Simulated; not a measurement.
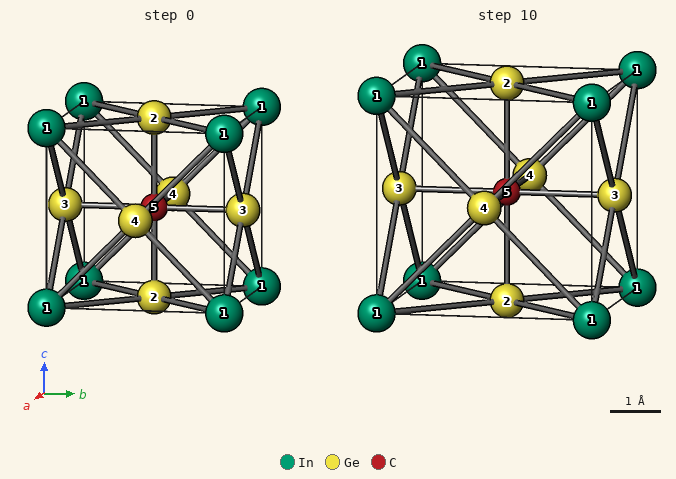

The structure of a crystal of InGe₃C (a generated structure, set up in Pm-3m) (coarse preliminary run) before (left) and after (right) a relaxation, at one scale.

Style: ball-and-stick. Shown: the cell of the calculation, slightly off an axis.

Method: DFT PBEsol, scalar-relativistic, plane waves, PAW. Set-up: plane-wave cutoff 420 eV; k-point mesh 6 × 6 × 6; occupations gaussian; smearing width 0.1 eV; no spin polarisation; cell and atoms relaxed; force threshold 0.05 eV/Å; at most 80 steps.

Summarise the run.

Answer. No atom moves by more than 0.005 Å relative to the cell. The drawn cell changes as follows: a = b = c 3.653 → 4.426 Å (+21.2 %); the volume changes by +77.8 %. Among the contacts that change: In1–Ge2 2.583 → 3.129 Å, Ge2–C5 1.827 → 2.213 Å. The space group stays Pm-3m (No. 221). Over 8 accepted moves (10 points after the start) the energy falls by 2285 meV per atom. All forces vanish by symmetry, so only the cell relaxes. The pressure goes from 168.29 to 0.00 GPa. At 2 points the geometry stayed and the basis and grid were re-selected for the new cell (energy shift of 91.7 meV per atom at most each time).

A run of the PBEsol cell relaxation behind this (5 atoms in its input) took 29 s (wall time) on one thread (processor not recorded). The program was a development build.
